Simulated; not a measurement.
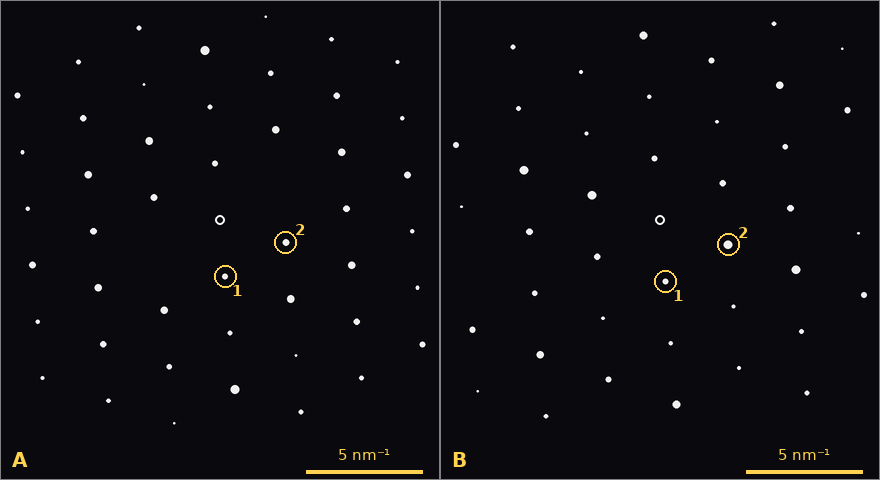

Kinematic electron diffraction patterns (120 kV, B = 0.5 Å², same scale) along [011] of the run's own cell, for the start and the end of one relaxation of As3P2 with the program, DFT PBE, scalar-relativistic, plane waves, PAW. k mesh 12×12×6. The start is a generated model structure, and the relaxation ends in the nearest stationary point of its symmetry, not necessarily the ground state. Spot 1 is -1 0 0 and spot 2 is 0 -1 1 in both.

Start structure:

```yaml
crystal:
  lattice:
    - [4.32743, 0.00000, 0.00000]
    - [-2.16371, 3.74766, 0.00000]
    - [0.00000, 0.00000, 6.11026]
  atoms:
    - { symbol: P, position: [0.33333, 0.66667, 0.25182] }
    - { symbol: P, position: [0.66667, 0.33333, 0.74818] }
    - { symbol: As, position: [0.00000, 0.00000, 0.00000] }
    - { symbol: As, position: [0.33333, 0.66667, 0.69537] }
    - { symbol: As, position: [0.66667, 0.33333, 0.30463] }
```

Which pattern belongs to the start structure, and which to the relaxed one?

B is the start: its cell gives d(1) = 3.748 Å, d(2) = 3.195 Å and an angle of 64.8°. A is the relaxed structure, with d(1) = 4.081 Å (+8.9 %), d(2) = 3.326 Å (+4.1 %) and 66.0°.

Name reflections whose intensity changes strongly on relaxation.

1 -1 1 fades out of sight; 2 -1 1 goes from 1.4 to 61 % of the strongest spot; 1 2 -2 goes from 7.8 to 33 % of the strongest spot; 2 -2 2 goes from 14 to 54 % of the strongest spot.

Summarise the relaxation behind the change.

The volume changed by +11.4 % to 22.08 Å³ an atom; with the mean shift removed, the atoms moved by up to 0.51 Å relative to the cell; the space group stayed P-3m1 (No. 164); the free energy fell by 87 meV an atom. Relaxed cell: a = 4.713 Å, b = 4.713 Å, c = 5.739 Å, α = 90.00°, β = 90.00°, γ = 120.00°.

Run time: the PBE cell relaxation behind this (5 atoms in its input) needed 15 min (wall time) on one thread of Arm Neoverse N1, with a peak memory of 0.55 GiB. Command: `dft run input.yaml --threads 1 --pin off --max-ram 2560MiB --backend cpu --events-out ev --progress --plain --runs-dir out`. The host was shared, so the time is rough. The program was a development build.
